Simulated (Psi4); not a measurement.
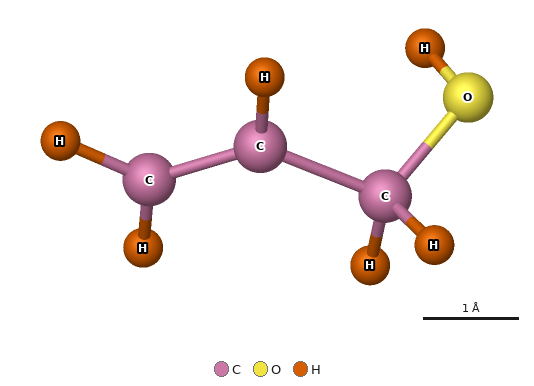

Figure 1. The structure as given in the input (ball-and-stick view, seen at a tilt). Bond lengths as drawn: C–C 1.33 to 1.49 Å, C–H 1.08 to 1.10 Å, C–O 1.42 Å and H–O 0.96 Å.

## Run report: C$_{3}$H$_{6}$O, single-point calculation

- system: C$_{3}$H$_{6}$O, multiplicity 3
- method: MP2/cc-pVDZ, UHF (Psi4 1.11)

The geometry is that of the parent species in another charge or spin state. The geometry comes from this level: PBE0-D4/def2-TZVP.

Output:
```
=> Loading Basis Set <=

    Name: CC-PVDZ
    Role: ORBITAL
    Keyword: BASIS

         ---------------------------------------------------------
                                   SCF
                              UHF Reference
                        1 Threads,   2098 MiB Core
         ---------------------------------------------------------

  ==> Geometry <==

    Molecular point group: c1
    Full point group: C1

    Geometry (in Angstrom), charge = 0, multiplicity = 3:

       Center              X                  Y                   Z               Mass
    ------------   -----------------  -----------------  -----------------  -----------------
         C           -1.336800956334     1.053650577292     0.722843444349    12.000000000000
         C           -0.100610956334     0.603210577292     0.560813444349    12.000000000000
         C            0.232819043666    -0.763599422708     0.063793444349    12.000000000000
         O            1.046519043666    -0.726539422708    -1.093596555651    15.994914619570
         H           -2.196970956334     0.426380577292     0.507403444349     1.007825032230
         H           -1.537940956334     2.055870577292     1.083323444349     1.007825032230
         H            0.749519043666     1.247910577292     0.774023444349     1.007825032230
         H           -0.690360956334    -1.333049422708    -0.111016555651     1.007825032230
         H            0.817909043666    -1.307009422708     0.811593444349     1.007825032230
         H            0.591709043666    -0.195309422708    -1.753016555651     1.007825032230

  Running in c1 symmetry.

  Rotational constants: A =      0.86709  B =      0.14569  C =      0.14235 [cm^-1]
  Rotational constants: A =  25994.77734  B =   4367.63942  C =   4267.41809 [MHz]
  Nuclear repulsion =  117.210421653679845

  Charge       = 0
  Multiplicity = 3
  Electrons    = 32
  Nalpha       = 17
  Nbeta        = 15

  ==> Algorithm <==

  SCF Algorithm Type is PK.
  DIIS enabled.
  MOM disabled.
  Fractional occupation disabled.
  Guess Type is SAD.
  Energy threshold   = 1.00e-09
  Density threshold  = 1.00e-08
  Integral threshold = 1.00e-12

  ==> Primary Basis <==

  Basis Set: CC-PVDZ
    Blend: CC-PVDZ
    Number of shells: 42
    Number of basis functions: 86
    Number of Cartesian functions: 90
    Spherical Harmonics?: true
    Max angular momentum: 2

  ==> Integral Setup <==

  Using in-core PK algorithm.
   Calculation information:
      Number of atoms:                  10
      Number of AO shells:              42
      Number of primitives:            118
      Number of atomic orbitals:        90
      Number of basis functions:        86

      Integral cutoff                 1.00e-12
      Number of threads:                 1

  Performing in-core PK
  Using 13998822 doubles for integral storage.
  We computed 400128 shell quartets total.
  Whereas there are 408156 unique shell quartets.

  ==> DiskJK: Disk-Based J/K Matrices <==

    J tasked:                  Yes
    K tasked:                  Yes
    wK tasked:                  No
    Memory [MiB]:             1573
    Schwarz Cutoff:          1E-12

  Minimum eigenvalue in the overlap matrix is 2.9897866259E-03.
  Reciprocal condition number of the overlap matrix is 5.6022695086E-04.
    Using symmetric orthogonalization.

  ==> Pre-Iterations <==

  SCF Guess: Superposition of Atomic Densities via on-the-fly atomic UHF (no occupation information).

   -------------------------
    Irrep   Nso     Nmo
   -------------------------
     A         86      86
   -------------------------
    Total      86      86
   -------------------------

  ==> Iterations <==

                        Total Energy        Delta E     RMS |[F,P]|

   @UHF iter SAD:  -191.09442322308976   -1.91094e+02   0.00000e+00
   @UHF iter   1:  -191.54527889910690   -4.50856e-01   5.47191e-03 DIIS/ADIIS
   @UHF iter   2:  -191.70395347317111   -1.58675e-01   3.33842e-03 DIIS/ADIIS
   @UHF iter   3:  -191.76498345629406   -6.10300e-02   1.11271e-03 DIIS/ADIIS
   @UHF iter   4:  -191.79285373974656   -2.78703e-02   7.40429e-04 DIIS/ADIIS
   @UHF iter   5:  -191.80399286600903   -1.11391e-02   3.99822e-04 DIIS/ADIIS
   @UHF iter   6:  -191.80669927506364   -2.70641e-03   1.94295e-04 DIIS/ADIIS
   @UHF iter   7:  -191.80740293945692   -7.03664e-04   9.19535e-05 DIIS
   @UHF iter   8:  -191.80758504700228   -1.82108e-04   3.44504e-05 DIIS
   @UHF iter   9:  -191.80760993872394   -2.48917e-05   1.20072e-05 DIIS
   @UHF iter  10:  -191.80761228039231   -2.34167e-06   4.94411e-06 DIIS
   @UHF iter  11:  -191.80761273684965   -4.56457e-07   1.96169e-06 DIIS
   @UHF iter  12:  -191.80761280189503   -6.50454e-08   7.82402e-07 DIIS
   @UHF iter  13:  -191.80761281243073   -1.05357e-08   3.23625e-07 DIIS
   @UHF iter  14:  -191.80761281386228   -1.43154e-09   1.18984e-07 DIIS
   @UHF iter  15:  -191.80761281404406   -1.81785e-10   4.98613e-08 DIIS
   @UHF iter  16:  -191.80761281407990   -3.58398e-11   1.97348e-08 DIIS
   @UHF iter  17:  -191.80761281408627   -6.36646e-12   8.00856e-09 DIIS
  Energy and wave function converged.

  ==> Post-Iterations <==

   @Spin Contamination Metric:   2.049554028E-02
   @S^2 Expected:                2.000000000E+00
   @S^2 Observed:                2.020495540E+00
   @S   Expected:                1.000000000E+00
   @S   Observed:                1.000000000E+00

    Orbital Energies [Eh]
    ---------------------

    Alpha Occupied:

       1A    -20.550123     2A    -11.277634     3A    -11.233476
       4A    -11.226413     5A     -1.359609     6A     -1.115723
       7A     -0.933127     8A     -0.799613     9A     -0.700522
      10A     -0.628172    11A     -0.622128    12A     -0.614811
      13A     -0.530041    14A     -0.517397    15A     -0.488990
      16A     -0.442762    17A     -0.240326

    Alpha Virtual:

      18A      0.191077    19A      0.209753    20A      0.217758
      21A      0.233438    22A      0.272722    23A      0.287029
      24A      0.381573    25A      0.409639    26A      0.501007
      27A      0.601500    28A      0.607078    29A      0.644426
      30A      0.680377    31A      0.722984    32A      0.731653
      33A      0.754879    34A      0.783020    35A      0.855560
      36A      0.871650    37A      0.892490    38A      0.913732
      39A      0.926822    40A      0.971844    41A      0.993432
      42A      1.105504    43A      1.158100    44A      1.204068
      45A      1.241518    46A      1.244743    47A      1.271831
      48A      1.334400    49A      1.351828    50A      1.433253
      51A      1.475454    52A      1.557759    53A      1.645091
      54A      1.690061    55A      1.739624    56A      1.749725
      57A      1.817771    58A      1.842258    59A      1.894082
      60A      1.933634    61A      1.943410    62A      1.959558
      63A      1.978660    64A      2.020033    65A      2.062405
      66A      2.104647    67A      2.152556    68A      2.195684
      69A      2.267780    70A      2.282233    71A      2.402596
      72A      2.440747    73A      2.504397    74A      2.518637
      75A      2.545593    76A      2.642288    77A      2.790080
      78A      2.799146    79A      2.896349    80A      3.045898
      81A      3.298338    82A      3.311264    83A      3.402561
      84A      3.462900    85A      3.649800    86A      4.113678

    Beta Occupied:

       1A    -20.547269     2A    -11.281238     3A    -11.209885
       4A    -11.202409     5A     -1.350842     6A     -1.022175
       7A     -0.901135     8A     -0.742094     9A     -0.692028
      10A     -0.611120    11A     -0.602406    12A     -0.586513
      13A     -0.517715    14A     -0.480498    15A     -0.436687

    Beta Virtual:

      16A      0.039855    17A      0.197678    18A      0.216141
      19A      0.221805    20A      0.239013    21A      0.269671
      22A      0.287635    23A      0.296236    24A      0.396530
      25A      0.428818    26A      0.509089    27A      0.612819
      28A      0.619286    29A      0.723557    30A      0.734467
      31A      0.756099    32A      0.796852    33A      0.798867
      34A      0.864509    35A      0.869499    36A      0.891933
      37A      0.906221    38A      0.929480    39A      0.938908
      40A      0.999141    41A      1.022521    42A      1.156314
      43A      1.227086    44A      1.240429    45A      1.248460
      46A      1.275910    47A      1.310972    48A      1.342005
      49A      1.368630    50A      1.444202    51A      1.483927
      52A      1.580497    53A      1.665496    54A      1.705073
      55A      1.750653    56A      1.757811    57A      1.833412
      58A      1.864076    59A      1.912093    60A      1.955857
      61A      1.963870    62A      1.964905    63A      1.991629
      64A      2.033655    65A      2.076888    66A      2.109440
      67A      2.174360    68A      2.223656    69A      2.292381
      70A      2.307062    71A      2.423670    72A      2.455938
      73A      2.514017    74A      2.525047    75A      2.555495
      76A      2.649964    77A      2.794489    78A      2.808974
      79A      2.902319    80A      3.057452    81A      3.305410
      82A      3.319065    83A      3.405807    84A      3.467690
      85A      3.654463    86A      4.116072

    Final Occupation by Irrep:
              A
    DOCC [    15 ]
    SOCC [     2 ]
    NA   [    17 ]
    NB   [    15 ]

  @UHF Final Energy:  -191.80761281408627

   => Energetics <=

    Nuclear Repulsion Energy =            117.2104216536798447
    One-Electron Energy =                -492.5711859411855471
    Two-Electron Energy =                 183.5531514734194616
    Total Energy =                       -191.8076128140862693

  UHF NO Occupations:
  HONO-2 :   15  A 1.9957684
  HONO-1 :   16  A 1.0000000
  HONO-0 :   17  A 1.0000000
  LUNO+0 :   18  A 0.0042316
  LUNO+1 :   19  A 0.0032107
  LUNO+2 :   20  A 0.0008995
  LUNO+3 :   21  A 0.0007713

Computation Completed

Properties will be evaluated at   0.000000,   0.000000,   0.000000 [a0]

Properties computed using the SCF density matrix

 Multipole Moments:

 ------------------------------------------------------------------------------------
     Multipole            Electronic (a.u.)      Nuclear  (a.u.)        Total (a.u.)
 ------------------------------------------------------------------------------------

 L = 1.  Multiply by 2.5417464519 to convert [e a0] to [Debye]
 Dipole X            :          1.5388643           -2.1194046           -0.5805402
 Dipole Y            :         -0.4917217            0.8353505            0.3436288
 Dipole Z            :         -1.1274568            1.2249965            0.0975397
 Magnitude           :                                                    0.6816317

 ------------------------------------------------------------------------------------

	total time  =          3 seconds =       0.05 minutes
 MINTS: Wrapper to libmints.

   Calculation information:
      Number of threads:                 1
      Number of atoms:                  10
      Number of AO shells:              42
      Number of SO shells:              42
      Number of primitives:            118
      Number of atomic orbitals:        90
      Number of basis functions:        86

      Number of irreps:                  1
      Integral cutoff                 1.00e-12
      Number of functions per irrep: [  86 ]

 OEINTS: Overlap, kinetic, potential, dipole, and quadrupole integrals
         stored in file 35.

      Computing two-electron integrals...done
      Computed 6773453 non-zero two-electron integrals.
        Stored in file 33.

  Module OCC Options:
  ----------------------------------------------------------------------------
  ACTIVE                        => (empty)
  BASIS_RELATIVISTIC            => (empty)
  BENCH                         => (empty)
  CACHELEVEL                    => (empty)
  CCL_ENERGY                    => (empty)
  CC_MAXITER                    => (empty)
  CC_TYPE                       => (empty)
  CEPA_OS_SCALE                 => (empty)
  CEPA_SOS_SCALE                => (empty)
  CEPA_SS_SCALE                 => (empty)
  CEPA_TYPE                     => (empty)
  CI_TYPE                       => (empty)
  CUBEPROP_BASIS_FUNCTIONS      => (empty)
  CUBEPROP_FILEPATH             => (empty)
  CUBEPROP_ISOCONTOUR_THRESHOLD => (empty)
  CUBEPROP_ORBITALS             => (empty)
  CUBEPROP_TASKS                => (empty)
  CUBIC_BASIS_TOLERANCE         => (empty)
  CUBIC_BLOCK_MAX_POINTS        => (empty)
  CUBIC_GRID_OVERAGE            => (empty)
  CUBIC_GRID_SPACING            => (empty)
  CUTOFF                        => (empty)
  DDX                           => (empty)
  DEBUG                         => (empty)
  DERTYPE                       => (empty)
  DF_BASIS_CC                   => (empty)
  DIE_IF_NOT_CONVERGED          => (empty)
  DIIS_MAX_VECS                 => (empty)
  DIIS_MIN_VECS                 => (empty)
  DKH_ORDER                     => (empty)
  DOCC                          => (empty)
  DO_DIIS                       => (empty)
  DO_LEVEL_SHIFT                => (empty)
  DO_SCS                        => (empty)
  DO_SOS                        => (empty)
  E3_SCALE                      => (empty)
  EA_POLES                      => (empty)
  EKT_EA                        => (empty)
  EKT_IP                        => (empty)
  EP_EA_POLES                   => (empty)
  EP_IP_POLES                   => (empty)
  EP_MAXITER                    => (empty)
  EXTERNAL_POTENTIAL_SYMMETRY   => (empty)
  E_CONVERGENCE                 => 1e-09           !
  FREEZE_CORE                   => (empty)
  FREEZE_CORE_POLICY            => (empty)
  FROZEN_DOCC                   => (empty)
  FROZEN_UOCC                   => (empty)
  INTEGRAL_PACKAGE              => (empty)
  IP_POLES                      => (empty)
  LEVEL_SHIFT                   => (empty)
  LITERAL_CFOUR                 => (empty)
  LS_THC_BASIS_TOLERANCE        => (empty)
  LS_THC_DF                     => (empty)
  LS_THC_PRUNING_SCHEME         => (empty)
  LS_THC_RADIAL_POINTS          => (empty)
  LS_THC_SPHERICAL_POINTS       => (empty)
  LS_THC_S_EPSILON              => (empty)
  LS_THC_WEIGHTS_TOLERANCE      => (empty)
  MAT_NUM_COLUMN_PRINT          => (empty)
  MAX_MOGRAD_CONVERGENCE        => (empty)
  MAX_RADIAL_MOMENT             => (empty)
  MBIS_D_CONVERGENCE            => (empty)
  MBIS_MAXITER                  => (empty)
  MBIS_PRUNING_SCHEME           => (empty)
  MBIS_RADIAL_POINTS            => (empty)
  MBIS_SPHERICAL_POINTS         => (empty)
  MOGRAD_DAMPING                => (empty)
  MOLDEN_WITH_VIRTUAL           => (empty)
  MO_MAXITER                    => (empty)
  MO_READ                       => (empty)
  MO_STEP_MAX                   => (empty)
  MO_WRITE                      => (empty)
  MP2_OS_SCALE                  => (empty)
  MP2_SOS_SCALE                 => (empty)
  MP2_SOS_SCALE2                => (empty)
  MP2_SS_SCALE                  => (empty)
  MP2_TYPE                      => CONV            !
  MP_TYPE                       => (empty)
  NAT_ORBS                      => (empty)
  NUM_FROZEN_DOCC               => 4               !
  NUM_FROZEN_UOCC               => (empty)
  NUM_GPUS                      => (empty)
  OCC_ORBS_PRINT                => (empty)
  OEPROP                        => (empty)
  OPT_METHOD                    => (empty)
  ORBITAL_OPTIMIZER_PACKAGE     => (empty)
  ORB_OPT                       => FALSE           !
  ORB_RESP_SOLVER               => (empty)
  ORTH_TYPE                     => (empty)
  OS_SCALE                      => (empty)
  PARENT_SYMMETRY               => (empty)
  PCG_BETA_TYPE                 => (empty)
  PCG_CONVERGENCE               => (empty)
  PCG_MAXITER                   => (empty)
  PCM                           => (empty)
  PE                            => (empty)
  PRINT                         => (empty)
  PRINT_NOONS                   => (empty)
  PROPERTIES                    => (empty)
  PROPERTIES_ORIGIN             => (empty)
  PUREAM                        => TRUE            !
  QC_MODULE                     => (empty)
  RAS1                          => (empty)
  RAS2                          => (empty)
  RAS3                          => (empty)
  RAS4                          => (empty)
  RELATIVISTIC                  => (empty)
  RELAXED                       => (empty)
  REMP_A                        => (empty)
  RESTRICTED_DOCC               => (empty)
  RESTRICTED_UOCC               => (empty)
  RMS_MOGRAD_CONVERGENCE        => (empty)
  R_CONVERGENCE                 => (empty)
  SCF_TYPE                      => PK              !
  SCREENING                     => (empty)
  SCS_TYPE                      => (empty)
  SOCC                          => (empty)
  SOS_TYPE                      => (empty)
  SPIN_SCALE_TYPE               => NONE            !
  SS_SCALE                      => (empty)
  SYMMETRIZE                    => (empty)
  TPDM_ABCD_TYPE                => (empty)
  WFN                           => (empty)
  WFN_TYPE                      => OMP2            !
  WRITER_FILE_LABEL             => (empty)
  ZORA_BASIS_TOLERANCE          => (empty)
  ZORA_NR_DEBUG                 => (empty)
  ZORA_PRUNING_SCHEME           => (empty)
  ZORA_RADIAL_POINTS            => (empty)
  ZORA_SPHERICAL_POINTS         => (empty)

 ==============================================================================
 ==============================================================================
 ==============================================================================

                             MP2

 ==============================================================================
 ==============================================================================
 ==============================================================================

	MO spaces per irreps...

	IRREP   FC   AOCC  BOCC  AVIR    BVIR  FV
	==========================================
	   A     4    13    11    69     71     0
	==========================================

	Computing MP2 energy using SCF MOs (Canonical MP2)...
	==============================================================================
	Nuclear Repulsion Energy (a.u.)    :   117.21042165367984
	SCF Energy (a.u.)                  :  -191.80761281408627
	REF Energy (a.u.)                  :  -191.80761281408627
	Alpha-Alpha Contribution (a.u.)    :    -0.07967629885934
	Alpha-Beta Contribution (a.u.)     :    -0.41624443868978
	Beta-Beta Contribution (a.u.)      :    -0.05538759986383
	Scaled_SS Correlation Energy (a.u.):    -0.04502129957439
	Scaled_OS Correlation Energy (a.u.):    -0.49949332642773
	SCS-MP2 Total Energy (a.u.)        :  -192.35212744008840
	SOS-MP2 Total Energy (a.u.)        :  -192.30710614051401
	SCSN-MP2 Total Energy (a.u.)       :  -192.04532527583905
	SCS-MP2-VDW Total Energy (a.u.)    :  -192.40793764497076
	SOS-PI-MP2 Total Energy (a.u.)     :  -192.39035502825195
	MP2 Correlation Energy (a.u.)      :    -0.55130833741294
	MP2 Total Energy (a.u.)            :  -192.35892115149920
	==============================================================================

	total time  =          2 seconds =       0.03 minutes
```

Standard output:
```
energy: -5234.352859 eV
```

This output came from the following input.

The input (run.py):
```python
import numpy as np
from ase.calculators.psi4 import Psi4
from ase import Atoms

mol = Atoms(['C', 'C', 'C', 'O', 'H', 'H', 'H', 'H', 'H', 'H'], positions=[
    [-1.094380, 0.947500, 0.566230],
    [0.141810, 0.497060, 0.404200],
    [0.475240, -0.869750, -0.092820],
    [1.288940, -0.832690, -1.250210],
    [-1.954550, 0.320230, 0.350790],
    [-1.295520, 1.949720, 0.926710],
    [0.991940, 1.141760, 0.617410],
    [-0.447940, -1.439200, -0.267630],
    [1.060330, -1.413160, 0.654980],
    [0.834130, -0.301460, -1.909630],
])
calc = Psi4(atoms=mol, method='mp2', basis='cc-pVDZ', memory='2200MB', num_threads=1, charge=0, multiplicity=3, label='c3h6o', reference='uhf')
calc.psi4.set_options({'puream': True, 'e_convergence': 1e-09, 'd_convergence': 1e-08, 'scf_type': 'pk', 'num_frozen_docc': 4, 'mp2_type': 'conv', 'maxiter': 100})
mol.calc = calc

print(f'energy: {mol.get_potential_energy():.6f} eV')
```

Run as:
```bash
python run.py
```

Key numbers:

```json
{"quantity": "outcome", "value": "converged"}
{"quantity": "total energy", "value": "−192.358921 hartree"}
{"quantity": "SCF energy", "value": "−191.807613 hartree"}
{"quantity": "MP2 energy", "value": "−192.358921 hartree"}
{"quantity": "correlation energy", "value": "−0.551308 hartree"}
{"quantity": "basis functions", "value": "86"}
{"quantity": "⟨S²⟩", "value": "2.020"}
{"quantity": "hardware", "value": "1 thread of AMD EPYC (Zen 3), 16 GiB of memory available, shared host"}
{"quantity": "wall time", "value": "9 s"}
{"quantity": "peak memory", "value": "0.42 GiB"}
```
